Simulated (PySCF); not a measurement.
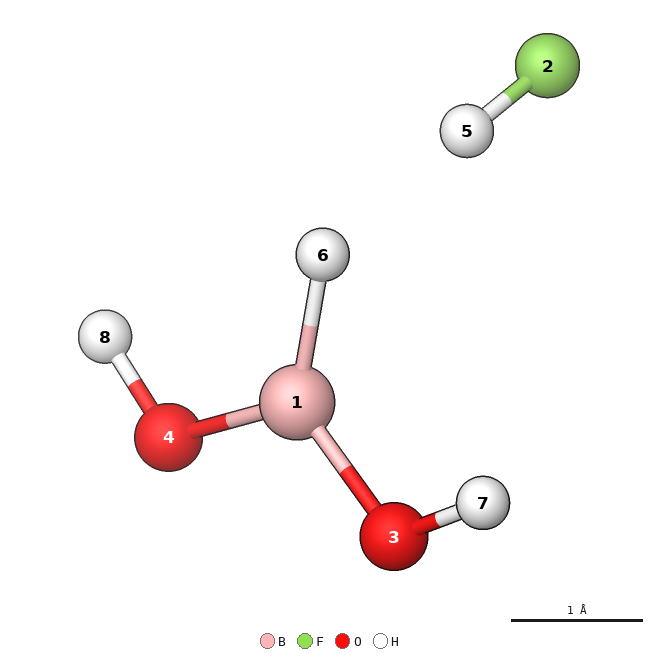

The atoms are numbered. The computed structure is the end point of a PBE0-D4/def2-TZVP optimisation. No frequency run is at hand to confirm it as a minimum.

Give these bond angles: O3–B1–O4, O3–B1–H6, O4–B1–H6, B1–O3–H7, B1–O4–H8.

```
   angle  degrees
O3–B1–O4    118.1
O3–B1–H6    121.0
O4–B1–H6    120.9
B1–O3–H7    113.9
B1–O4–H8    113.9
```

Timing: a run of the PBE0-D4/def2-TZVP calculation behind this (8 atoms in its input) took 3.7 min of wall time on 4 threads of Intel Xeon Platinum 8488C. The host was shared with other jobs, which can slow a run.
